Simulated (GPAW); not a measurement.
## Pd chain with a P atom bridging one bond: current against bias, fitted and tested on a withheld row

System: Pd chain with a P atom bridging one bond, 14 Pd and 1 P in the cell. Cell as run: a = 9.000, b = 9.000, c = 35.200 Å, angles 90.0, 90.0, 90.0°, 15 atoms. From the study “A Pd chain with a P atom bridging one bond: transmission at several levels”.

Method: GPAW LCAO, PAW setups; Landauer transmission from Green's functions with principal layers (ASE), zero bias; GPAW LCAO, PAW setups; Landauer transmission from Green's functions with principal layers (ASE), zero bias (GPAW 26.7.0). Settings shared by all rows: DZP basis, PBE, grid spacing 0.2 Å, smearing width 0.1 eV, energies (-2, 2, 0.05) eV, broadening 0.0001 eV, 1×1×2 SCF mesh, 9 k-points along the leads, period 12.5 Å, temperature 500 K. The geometry was built from estimated bond lengths and not relaxed, so the numbers describe this model structure. The run had no spin polarisation, so a magnetic state, which chains and small molecules with open shells often have, wasn't tested. The currents use the zero-bias T(E) throughout, which holds only while the bias is small against the distance to the nearest feature. Within about eight thermal energies of the Fermi level ln T(E) bends sharply from one computed energy to the next, or the lead's channel count changes, so the thermal averages, above all the thermopower, rest on an interpolation that may be rough.

Current through one cell, from the zero-bias transmission. not self-consistent under bias; the bias window is split evenly.

The table, with one value held back:

| bias (V) | current (μA) |
| --- | --- |
| 0.1 | 13.4 |
| 0.2 | 26.3 |
| 0.5 | 62.3 |
| 1 | ? |
| 1.5 | 168.8 |
| 2 | 224.1 |

Choose a law, fit it, and give the withheld current (bias = 1 V).

**Law.** With a transmission fixed at zero bias and a window split evenly, the current is odd in the bias: the first term is the conductance and the next ones follow the change of the transmission across the window. In symbols, I = c1 V + c3 V³ + c5 V⁵, with current in μA.

**Fit.** Least squares on 5 rows gives c1 = 128.162, c3 = -10.723 and c5 = 1.6739.

| bias (V) | computed | fit | computed − fit |
| --- | --- | --- | --- |
| 0.1 | 13.4 | 12.81 | 0.59 |
| 0.2 | 26.3 | 25.55 | 0.75 |
| 0.5 | 62.3 | 62.79 | -0.49 |
| 1.5 | 168.8 | 168.76 | 0.04 |
| 2 | 224.1 | 224.10 | 0.00 |

In this fit the linear term is a conductance of 1.65 G₀ (G₀ = 77.48 μS).

**Prediction.** At bias = 1 V the law predicts 119.11 μA. The computed value is 118.1 μA, 1.01 below the prediction (0.9 % of it). The row lies between fitted rows, so this is an interpolation. The miss is 2.1 times the rms residual of the fit, 0.48.

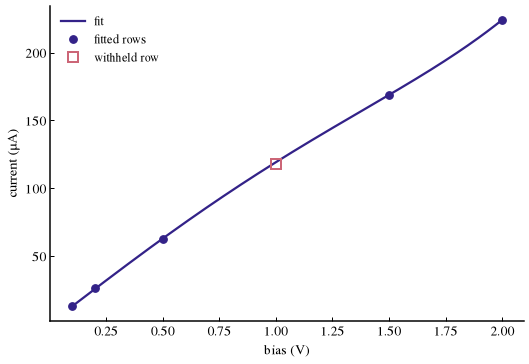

The rows, the fitted law and the withheld row.

Measured cost: 8 min on 1 thread of Arm Neoverse N1, shared host (GPAW, transmission, PBE, LCAO, PPd14, 15 atoms, k-mesh 1×1×2, basis dzp, transverse mesh 1×1).

[Hosts, paths, dates, database ids (printed as entryN), source tags and the programs' standing remarks are cut or masked in the printed files.]
